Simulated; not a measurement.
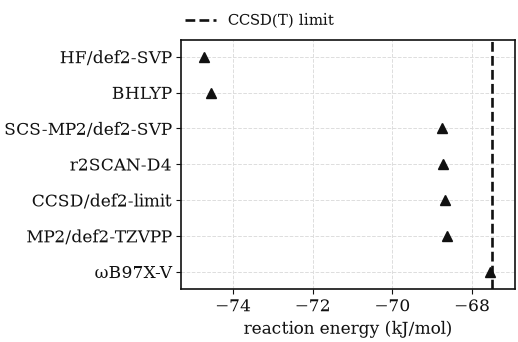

Electronic reaction energy of C₃H₁₁NSi (C[Si](C)(C)N) + NH₃ (N) → C₂H₁₀N₂Si (C[Si](C)(N)N) + CH₄ (C) (SMILES in brackets) at several levels (functionals in def2-TZVPP unless a basis is named), isolated molecules at PBE0-D4 triple-zeta geometries, minima by their frequencies, no zero-point or thermal terms. The line is frozen-core CCSD(T) at the basis limit (MP2 extrapolated from triple and quadruple zeta, plus CCSD(T) less MP2 in a smaller set). No dispersion term is added to BHLYP. The distance of HF/def2-SVP, SCS-MP2/def2-SVP and MP2/def2-TZVPP to the limit includes basis error.

What range do the values span, the line included?

Answer. From −74.7 kJ/mol (HF/def2-SVP) to −67.5 kJ/mol (CCSD(T) limit).

What do zero-point energy and temperature add?

Answer. Zero-point change 0.1 kJ/mol; at 298.15 K and 1 bar the CCSD(T) limit plus thermal terms gives an enthalpy of reaction of −68.0 and a free energy of −62.4 kJ/mol (harmonic PBE0-D4 modes, ideal gas).
